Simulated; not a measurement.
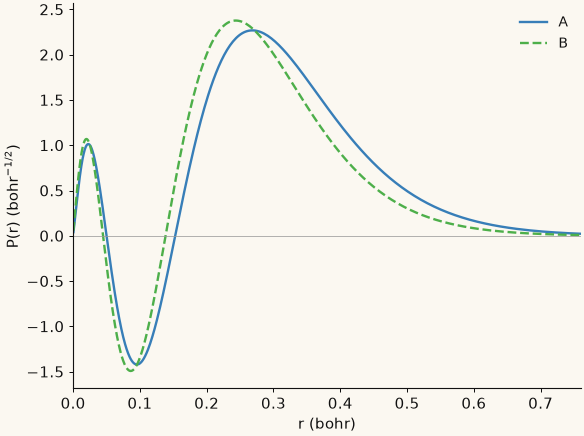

Two nuclei with the same 36 electrons, [Kr], were computed: Am⁵⁹⁺; Md⁶⁵⁺. Level of theory: Dirac Kohn-Sham, LDA (Slater exchange, Perdew-Wang correlation), spin-unpolarised, spherical densities, finite nucleus. Computed with the in-house radial solver.

The plot shows P(r) = r R(r) of the 4p1/2 orbital in both runs (large components where relativistic).

Question: Assign A and B.

Answer: A is Am⁵⁹⁺ (⟨r⟩ = 0.271 bohr, eigenvalue −4292 eV); B is Md⁶⁵⁺ (⟨r⟩ = 0.246 bohr, eigenvalue −5202 eV). The larger nuclear charge pulls the orbital in.

Of two timed runs behind this, the shorter needed 0.1 s of wall time and the longer 0.11 s, on one thread (processor not recorded).
